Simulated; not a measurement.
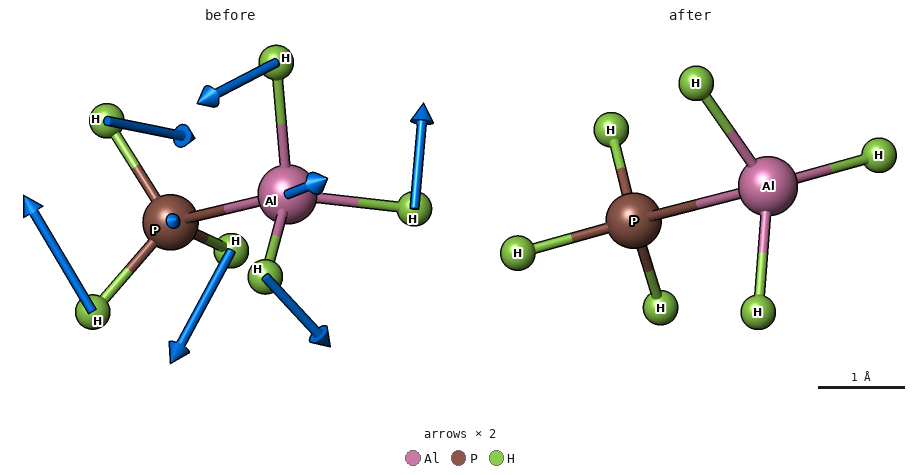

The structure of AlPH$_{6}$ (coarse preliminary run) before (left) and after (right) a relaxation, at one scale. The blue arrows give the displacements, 2 times their true length.

Style: ball-and-stick. Shown from a free direction.

The calculation used an electronic-structure code, RKS PBE-D4/def2-SVP.

Input file:
```yaml
crystal:
  periodic: [false, false, false]
  atoms:
    - {symbol: Al, position_ang: [-0.333500, 0.089800, -1.037600]}
    - {symbol: P, position_ang: [0.378700, -0.155900, 1.085600]}
    - {symbol: H, position_ang: [0.407700, -0.809100, -2.053200]}
    - {symbol: H, position_ang: [-1.857900, -0.233500, -1.117500]}
    - {symbol: H, position_ang: [-0.184700, 1.652400, -1.499600]}
    - {symbol: H, position_ang: [0.867200, 1.089100, 1.577800]}
    - {symbol: H, position_ang: [1.447100, -1.102000, 1.091700]}
    - {symbol: H, position_ang: [-0.632500, -0.587900, 1.896900]}
basis:
  gaussian: {orbitals: def2-SVP}
hamiltonian: {xc: pbe, dispersion: d4}
relax: {f_tol: 0.03, max_steps: 250}
```

Summarise the run.

The largest moves after the best rigid fit, 0.80 Å, are those of H7 and H8. Largest moves by element: H 0.80 Å, Al 0.37 Å, P 0.09 Å. Some distances before and after: Al1–P2 2.253 → 2.531 Å, Al1–H3 1.546 → 1.612 Å, P2–H8 1.367 → 1.430 Å, Al1–H4 1.560 → 1.612 Å. Among the angles between lasting bonds that change: P2–Al1–H3 113.8° → 96.7°, P2–Al1–H4 109.5° → 96.6°, H4–Al1–H5 105.8° → 118.7°. Among other motions, groups turn about Al1–P2 by about 60°. The optimiser took 21 steps.

Run time: the run behind this (8 atoms in its input) took 8.5 s of wall time on 2 threads (processor not recorded). The program was a development build.
